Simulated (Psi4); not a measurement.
# Field calculation, with input and output: GaH3O

GaH3O (GaH2(OH)), computed with SCS-MP2/def2-QZVP, RHF, DKH2, in an applied electric field (Psi4 1.11).

The run did not end well. The geometry comes from this level: GFN2-xTB.

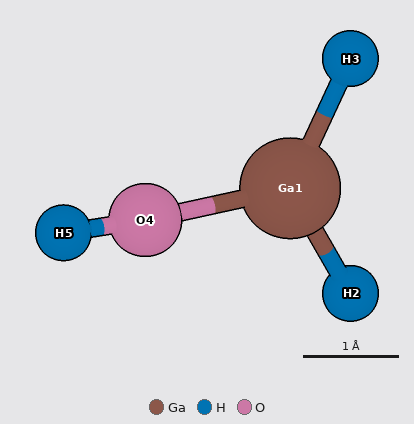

**Figure 1.** The structure (ball-and-stick view, seen at a tilt; atoms are numbered from 1 in the order of the input). Sticks mark near contacts. Bond lengths as drawn: Ga–H 1.54 Å, Ga–O 1.68 Å and H–O 0.95 Å.

Input (gah3o.in)
```
memory 1600 mb

molecule {
  0 1
  Ga     0.293780     0.490920    -0.110630
  H      1.826770     0.378040    -0.207030
  H     -0.531820     1.781830    -0.280820
  O     -0.535280    -0.937360     0.210110
  H     -1.053450    -1.713430     0.388370
  symmetry c1
  no_reorient
  no_com
}

set {
  scf_type           df
  freeze_core        true
  mp2_type           df
  perturb_h          true
  perturb_with       dipole
  perturb_dipole     [0.0, 0.01, 0.0]
  r_convergence      1e-05
  damping_percentage 40
  maxiter            50
  relativistic       dkh
  dkh_order          2
}

energy("scs-mp2/def2-QZVP")
```

Run on 1 thread of Intel Xeon (Sapphire Rapids), 16 GiB of memory available, shared host.

Command:
```bash
psi4 -i gah3o.in -o gah3o.out -n 1
```

Output
```
Psi4 1.11 release

Relativistic analytic gradients are not implemented yet, re-routing to finite differences.

   => Loading Basis Set <=

    Name: DEF2-QZVP
    Role: ORBITAL
    Keyword: BASIS

         ---------------------------------------------------------
                                   SCF
                              RHF Reference
                        1 Threads,   1525 MiB Core
         ---------------------------------------------------------

  ==> Geometry <==

    Molecular point group: c1
    Full point group: C1

    Geometry (in Angstrom), charge = 0, multiplicity = 1:

       Center              X                  Y                   Z               Mass
    ------------   -----------------  -----------------  -----------------  -----------------
         GA           0.293780000000     0.490920000000    -0.110630000000    68.925573500000
         H            1.826770000000     0.378040000000    -0.207030000000     1.007825032230
         H           -0.531820000000     1.781830000000    -0.280820000000     1.007825032230
         O           -0.535280000000    -0.937360000000     0.210110000000    15.994914619570
         H           -1.053450000000    -1.713430000000     0.388370000000     1.007825032230

  Running in c1 symmetry.

  Rotational constants: A =      4.43065  B =      0.33524  C =      0.31166 [cm^-1]
  Rotational constants: A = 132827.59025  B =  10050.16375  C =   9343.22726 [MHz]
  Nuclear repulsion =  113.711310482337751

  Charge       = 0
  Multiplicity = 1
  Electrons    = 42
  Nalpha       = 21
  Nbeta        = 21

  ==> Algorithm <==

  SCF Algorithm Type is DF.
  DIIS enabled.
  MOM disabled.
  Fractional occupation disabled.
  Guess Type is SAD.
  Energy threshold   = 1.00e-08
  Density threshold  = 1.00e-08
  Integral threshold = 1.00e-12

  ==> Primary Basis <==

  Basis Set: DEF2-QZVP
    Blend: DEF2-QZVP
    Number of shells: 72
    Number of basis functions: 222
    Number of Cartesian functions: 268
    Spherical Harmonics?: true
    Max angular momentum: 4

   => Loading Basis Set <=

    Name: (DEF2-QZVP AUX)
    Role: JKFIT
    Keyword: DF_BASIS_SCF

   => Loading Basis Set <=

    Name: (DEF2-QZVP AUX)
    Role: DECON
    Keyword: BASIS_RELATIVISTIC

  ==> Integral Setup <==

  DFHelper Memory: AOs need 0.154 GiB; user supplied 1.118 GiB.
  SCF_SUBTYPE=INCORE selected. In-core MEM_DF algorithm will be used.
  Using in-core AOs.

  ==> MemDFJK: Density-Fitted J/K Matrices <==

    J tasked:                   Yes
    K tasked:                   Yes
    wK tasked:                   No
    Memory [MiB]:              1144
    Algorithm:                 Core
    Schwarz Cutoff:           1E-12
    Mask sparsity (%):       3.4697
    Fitting Condition:        1E-10

   => Auxiliary Basis Set <=

  Basis Set: (DEF2-QZVP AUX)
    Blend: DEF2-UNIVERSAL-JKFIT
    Number of shells: 103
    Number of basis functions: 397
    Number of Cartesian functions: 524
    Spherical Harmonics?: true
    Max angular momentum: 5

  Perturbing V by 0.010000 mu(y).
    Computing 2-order Douglas-Kroll-Hess integrals.
    Adding Douglas-Kroll-Hess corrections to the potential integrals.
  Minimum eigenvalue in the overlap matrix is 1.7020303585E-04.
  Reciprocal condition number of the overlap matrix is 2.5919898490E-05.
    Using symmetric orthogonalization.

  ==> Pre-Iterations <==

  SCF Guess: Superposition of Atomic Densities via on-the-fly atomic UHF (no occupation information).

   -------------------------
    Irrep   Nso     Nmo
   -------------------------
     A        222     222
   -------------------------
    Total     222     222
   -------------------------

  ==> Iterations <==

                           Total Energy        Delta E     RMS |[F,P]|

   @DF-RHF iter SAD: -2009.63068652373727   -2.00963e+03   0.00000e+00
   @DF-RHF iter   1: -2014.35337787285744   -4.72269e+00   1.60642e-02 DIIS/ADIIS
   @DF-RHF iter   2: -2011.39864479433891    2.95473e+00   2.65616e-02 DIIS/ADIIS/DAMP=40%
   @DF-RHF iter   3: -1997.58423788817663    1.38144e+01   4.05200e-03 DIIS/ADIIS/DAMP=40%
   @DF-RHF iter   4: -2011.74869885515932   -1.41645e+01   5.55461e-03 DIIS/ADIIS/DAMP=40%
   @DF-RHF iter   5: -2013.22495511154693   -1.47626e+00   3.47512e-03 DIIS/ADIIS/DAMP=40%
   @DF-RHF iter   6: -2014.64299851028954   -1.41804e+00   2.76778e-03 DIIS/ADIIS/DAMP=40%
   @DF-RHF iter   7: -2015.26875975217399   -6.25761e-01   2.08067e-03 DIIS/ADIIS/DAMP=40%
   @DF-RHF iter   8: -2015.53240958531114   -2.63650e-01   1.46527e-03 DIIS/ADIIS/DAMP=40%
   @DF-RHF iter   9: -2015.62851235142830   -9.61028e-02   8.08707e-04 DIIS/ADIIS/DAMP=40%
   @DF-RHF iter  10: -2015.78866997391560   -1.60158e-01   3.30688e-04 DIIS/ADIIS/DAMP=40%
   @DF-RHF iter  11: -2016.05311033333896   -2.64440e-01   1.73227e-04 DIIS/ADIIS/DAMP=40%
   @DF-RHF iter  12: -2016.16915654054878   -1.16046e-01   9.59318e-05 DIIS/DAMP=40%
   @DF-RHF iter  13: -2016.22390237893751   -5.47458e-02   6.24408e-05 DIIS/DAMP=40%
   @DF-RHF iter  14: -2016.24867910729404   -2.47767e-02   4.56529e-05 DIIS/DAMP=40%
   @DF-RHF iter  15: -2016.24358101268786    5.09809e-03   1.24677e-05 DIIS/DAMP=40%
   @DF-RHF iter  16: -2016.26227785536003   -1.86968e-02   9.18075e-06 DIIS/DAMP=40%
   @DF-RHF iter  17: -2016.26649060822911   -4.21275e-03   5.79050e-06 DIIS/DAMP=40%
   @DF-RHF iter  18: -2016.26947692965382   -2.98632e-03   5.39097e-06 DIIS/DAMP=40%
   @DF-RHF iter  19: -2016.27587364803435   -6.39672e-03   1.35236e-05 DIIS/DAMP=40%
   @DF-RHF iter  20: -2016.27142643749448    4.44721e-03   1.27472e-05 DIIS/DAMP=40%
   @DF-RHF iter  21: -2016.26800072402011    3.42571e-03   8.45269e-06 DIIS/DAMP=40%
   @DF-RHF iter  22: -2016.26762043281451    3.80291e-04   4.69966e-06 DIIS/DAMP=40%
   @DF-RHF iter  23: -2016.27032720288503   -2.70677e-03   5.13886e-06 DIIS/DAMP=40%
   @DF-RHF iter  24: -2016.27107883343660   -7.51631e-04   5.77943e-06 DIIS/DAMP=40%
   @DF-RHF iter  25: -2016.26819163421396    2.88720e-03   2.05446e-06 DIIS/DAMP=40%
   @DF-RHF iter  26: -2016.27084414003662   -2.65251e-03   3.03971e-06 DIIS/DAMP=40%
   @DF-RHF iter  27: -2016.27047148008978    3.72660e-04   2.69953e-06 DIIS/DAMP=40%
   @DF-RHF iter  28: -2016.27156506129154   -1.09358e-03   3.91273e-06 DIIS/DAMP=40%
   @DF-RHF iter  29: -2016.27097313361423    5.91928e-04   3.94435e-06 DIIS/DAMP=40%
   @DF-RHF iter  30: -2016.26969612772496    1.27701e-03   2.44860e-06 DIIS/DAMP=40%
   @DF-RHF iter  31: -2016.26753468637207    2.16144e-03   3.05252e-06 DIIS/DAMP=40%
   @DF-RHF iter  32: -2016.26836003595963   -8.25350e-04   5.78153e-06 DIIS/DAMP=40%
   @DF-RHF iter  33: -2016.26900066615121   -6.40630e-04   8.32340e-06 DIIS/DAMP=40%
   @DF-RHF iter  34: -2016.26988090589339   -8.80240e-04   1.08817e-05 DIIS/DAMP=40%
   @DF-RHF iter  35: -2016.26680822912226    3.07268e-03   1.62912e-05 DIIS/DAMP=40%
   @DF-RHF iter  36: -2016.27079208399550   -3.98385e-03   1.40929e-05 DIIS/DAMP=40%
   @DF-RHF iter  37: -2016.27046431157487    3.27772e-04   1.35163e-05 DIIS/DAMP=40%
   @DF-RHF iter  38: -2016.27472092371727   -4.25661e-03   7.65675e-06 DIIS/DAMP=40%
   @DF-RHF iter  39: -2016.27404707946926    6.73844e-04   3.39601e-06 DIIS/DAMP=40%
   @DF-RHF iter  40: -2016.27228088634115    1.76619e-03   1.68031e-06 DIIS/DAMP=40%
   @DF-RHF iter  41: -2016.27105985135086    1.22103e-03   1.64025e-06 DIIS/DAMP=40%
   @DF-RHF iter  42: -2016.27084613317174    2.13718e-04   1.64774e-06 DIIS/DAMP=40%
   @DF-RHF iter  43: -2016.27095004131093   -1.03908e-04   1.45159e-06 DIIS/DAMP=40%
   @DF-RHF iter  44: -2016.27095741111179   -7.36980e-06   1.27959e-06 DIIS/DAMP=40%
   @DF-RHF iter  45: -2016.27085321070695    1.04200e-04   1.28340e-06 DIIS/DAMP=40%
   @DF-RHF iter  46: -2016.27089014400599   -3.69333e-05   1.23203e-06 DIIS/DAMP=40%
   @DF-RHF iter  47: -2016.27077209896242    1.18045e-04   1.27859e-06 DIIS/DAMP=40%
   @DF-RHF iter  48: -2016.27076314893202    8.95003e-06   1.25410e-06 DIIS/DAMP=40%
   @DF-RHF iter  49: -2016.27150813225649   -7.44983e-04   4.44093e-07 DIIS/DAMP=40%
   @DF-RHF iter  50: -2016.27083186626533    6.76266e-04   4.01130e-07 DIIS/DAMP=40%

PsiException: Could not converge SCF iterations in 50 iterations.

  Failed to converge.

psi4.driver.p4util.exceptions.SCFConvergenceError: Could not converge SCF iterations in 50 iterations.

Printing out the relevant lines from the Psithon --> Python processed input file:
    core.set_global_option("R_CONVERGENCE", 1e-05)
    core.set_global_option("DAMPING_PERCENTAGE", 40)
    core.set_global_option("MAXITER", 50)
    core.set_global_option("RELATIVISTIC", "dkh")
    core.set_global_option("DKH_ORDER", 2)
--> energy("scs-mp2/def2-QZVP")

!------------------------------------------------------!
!                                                      !
!  Could not converge SCF iterations in 50 iterations. !
!                                                      !
!------------------------------------------------------!

    Psi4 run time: 0:00:08.11
```

Outcome

```csv
quantity,value
outcome,not converged
wall time,9.6 s
peak memory,0.44 GiB
```

Diagnosis

Settings noted for this run: r_convergence set to 1e-05; damping_percentage set to 40. The run did not converge: “Could not converge SCF iterations in 50 iterations.” Its last values aren't those of a finished run.
